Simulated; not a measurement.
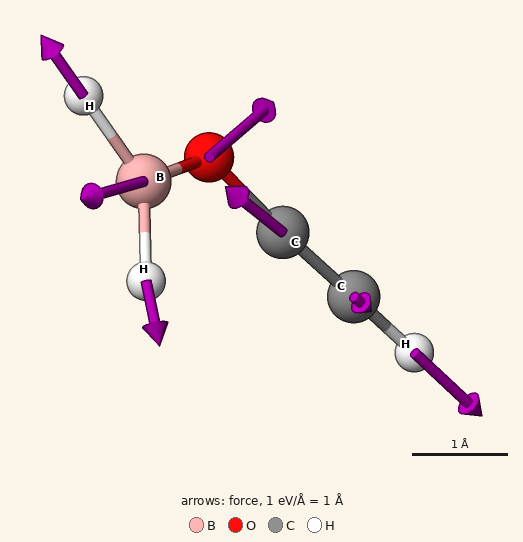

Starting geometry of C₂H₃BO with the computed forces as purple arrows. A ball-and-stick model, seen from a free direction.

The run was meant to prepare an end point of a later path (hydrogen shift) calculation, from a guessed geometry; whether the relaxed structure still is that end point isn't judged here.

Computed with RKS r2SCAN-D4/def2-SVP.

Input
```yaml
crystal:
  periodic: [false, false, false]
  atoms:
    - { symbol: B, position_ang: [-0.77025, 1.27012, 0.19093] }
    - { symbol: O, position_ang: [0.22812, 0.48364, 0.58221] }
    - { symbol: C, position_ang: [0.59825, -0.65261, 0.09075] }
    - { symbol: C, position_ang: [0.9805, -1.71596, -0.30616] }
    - { symbol: H, position_ang: [-1.47412, 0.9963, -0.71358] }
    - { symbol: H, position_ang: [-0.8932, 2.25466, 0.81426] }
    - { symbol: H, position_ang: [1.33069, -2.63613, -0.65841] }
basis:
  gaussian: { orbitals: def2-SVP }
hamiltonian:
  xc: r2scan
  dispersion: d4
relax:
  f_tol: 0.02
  max_steps: 50
```

Run as
```bash
dft run input.yaml --threads 2 --pin off --max-ram 3072MiB --backend cpu --events-out ev --progress --plain --runs-dir out
```

Is this structure relaxed? If not, where do the atoms go?

It isn't relaxed: the largest force vector, on O2, is 1.59 eV/Å. The final displacements follow the starting forces only in part (cosine between the two patterns 0.50). The largest move after the best rigid fit is that of H5, 0.083 Å. Largest moves by element: H 0.083 Å, O 0.062 Å, C 0.024 Å, B 0.020 Å. Among the contacts that change: B1–O2 1.330 → 1.374 Å, B1–H6 1.172 → 1.201 Å, C4–H7 1.046 → 1.073 Å, B1–H5 1.178 → 1.204 Å. Among the angles between lasting bonds that change: B1–O2–C3 128.6° → 125.1°, O2–B1–H5 122.5° → 119.4°, H5–B1–H6 122.7° → 125.7°. After 5 accepted moves (6 points after the start) the energy has fallen by 0.097 eV. The largest force component goes from 1.3 to 0.012 eV/Å. The line search rejected the trial step at point 4 of the run, counted from 0.

Run time: the r2SCAN-D4/def2-SVP relaxation behind this (7 atoms in its input) took 5 s of wall time on 2 threads of AMD EPYC 9R45 (Zen 5), with a peak memory of 0.16 GiB. The host was shared, and the program was a development build.
